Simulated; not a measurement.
C₂H₄OSi (SMILES O[SiH]1C=C1)

The calculation's input:

```
crystal:
  periodic: [false, false, false]
  atoms:
    - { symbol: O, position_ang: [-0.9833, 1.49412, -0.87462] }
    - { symbol: Si, position_ang: [-0.16357, 0.71685, 0.29693] }
    - { symbol: C, position_ang: [-0.31605, 1.08841, 2.11236] }
    - { symbol: C, position_ang: [0.83991, 1.56268, 1.61429] }
    - { symbol: H, position_ang: [-1.18457, 1.08482, -1.71084] }
    - { symbol: H, position_ang: [0.08937, -0.56048, -0.3172] }
    - { symbol: H, position_ang: [-0.77389, 1.08, 3.08806] }
    - { symbol: H, position_ang: [1.68452, 2.08712, 2.03095] }
basis:
  gaussian: { orbitals: def2-SVP }
hamiltonian:
  xc: lda
relax:
  f_tol: 0.015
  max_steps: 40
output:
  orbitals: {}
```

Run with:

```sh
dft run input.yaml --threads 1 --pin off --max-ram 2048MiB --backend cpu --events-out ev --progress --plain --runs-dir out
```

The fields are those of the relaxed geometry.

The calculation used RKS LDA/def2-SVP.

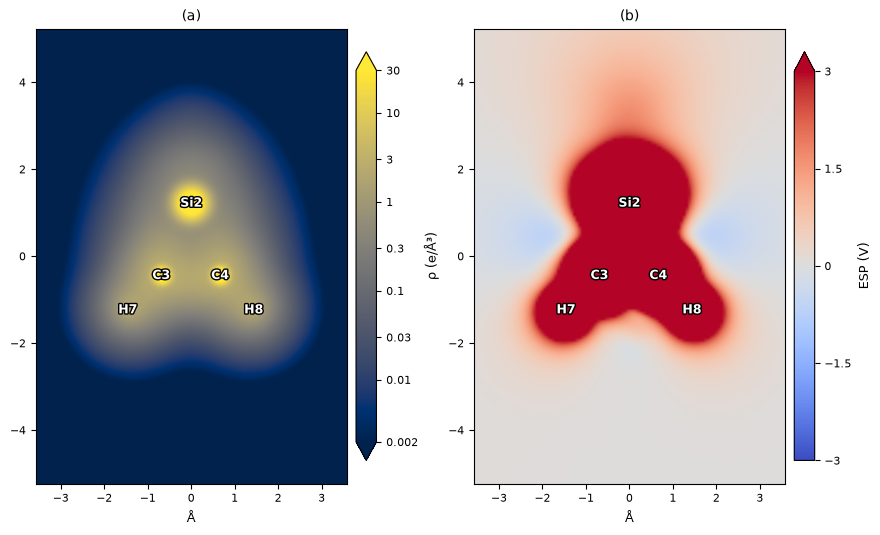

Figure 1. (a) total electron density; (b) molecular electrostatic potential on the plane of atoms C3, Si2 and C4.

**What does the map show?**

The plane passes through Si, C and H nuclei. C–C (1.35 Å): ρ at the midpoint is about 2.2 e/Å³. C–Si (1.80 Å): ρ is about 0.91 e/Å³ halfway. C–H (1.11 Å): ρ at the midpoint is about 1.9 e/Å³. In this plane, outside the dense part of the molecule, the potential is most negative (−0.6 V) near C3 and C4.

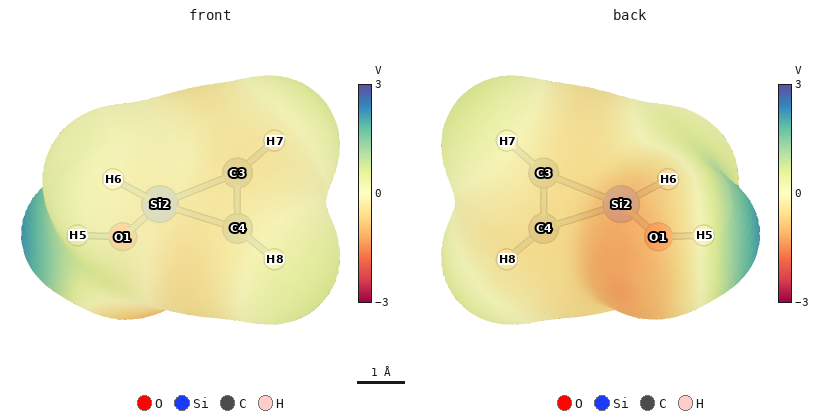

Figure 2. The molecular electrostatic potential painted on the density surface at 0.001 e/bohr³, seen from the front and from behind; red is negative and blue positive.

**Which sites attract a positive test charge, and which a negative one?**

A positive charge is drawn to the negative regions and a negative charge to the positive ones. The most negative region (about −1.3 V) lies over O1, the most positive (about +2.1 V) over H5. O1 is a likely acceptor of a hydrogen bond.

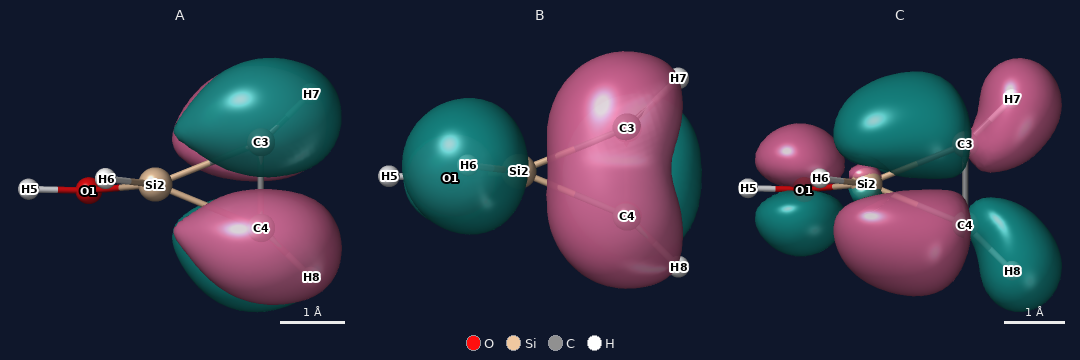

Figure 3. Three frontier orbitals at ±0.1 Å⁻³ᐟ² (teal and pink are the two phases), in no order.

**Order the three orbitals by energy and name them.**

B is the HOMO−1 (−7.20 eV). Its weight (Hirshfeld) is mainly on C4 (about 30 %), C3 (about 30 %), Si2 (about 15 %), H6 (about 15 %) and O1 (about 10 %). C is the HOMO (−5.84 eV). Its weight (Hirshfeld) is mainly on Si2 (about 25 %), C3 (about 25 %), C4 (about 25 %) and O1 (about 15 %). A is the LUMO (−1.29 eV). By Hirshfeld shares it lies mainly on C4 (about 40 %) and C3 (about 40 %); π-antibonding (π*) across C4–C3.

**What is the HOMO–LUMO gap?**

4.55 eV between the orbital energies.

Time and hardware: the LDA/def2-SVP relaxation behind this (8 atoms in its input) took 20 s (wall time) on one thread of Arm Neoverse N1, with a peak memory of 0.14 GiB. The host was shared with other jobs. The program was a development build.
